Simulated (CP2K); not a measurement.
# Formyloxirane: bond lengths and angles

Formyloxirane (C₃H₄O₂), its geometry optimised with PBE in CP2K. Hydrogen atoms carry no label.

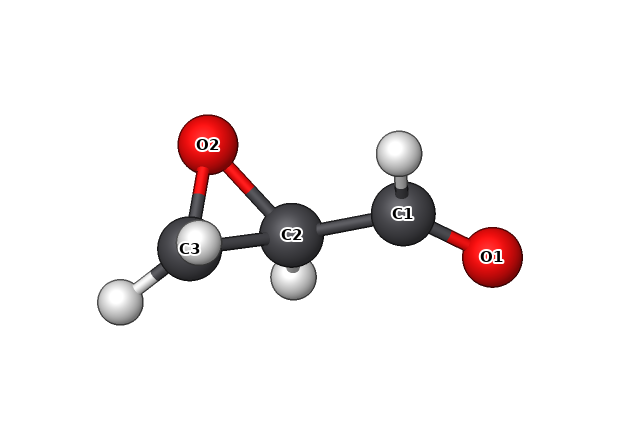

The atoms other than hydrogen don't lie in one plane. Among the bonds without hydrogen the shortest is an O–C bond with 1.221 Å, the longest a C–C bond with 1.492 Å.

| bond | length (Å) |
| --- | --- |
| O1–C1 | 1.221 |
| C1–C2 | 1.492 |
| C2–C3 | 1.486 |
| C2–O2 | 1.457 |
| C3–O2 | 1.433 |

| angle | degrees |
| --- | --- |
| O1–C1–C2 | 123.9 |
| C1–C2–C3 | 118.1 |
| C1–C2–O2 | 115.2 |
| C3–C2–O2 | 58.3 |
| C2–C3–O2 | 59.8 |
| C2–O2–C3 | 61.9 |

The run (CP2K, relaxation, PBE, C3H4O2, 9 atoms, basis TZV2P-MOLOPT) took 6.5 min on 2 threads of Arm Neoverse V1, shared host.
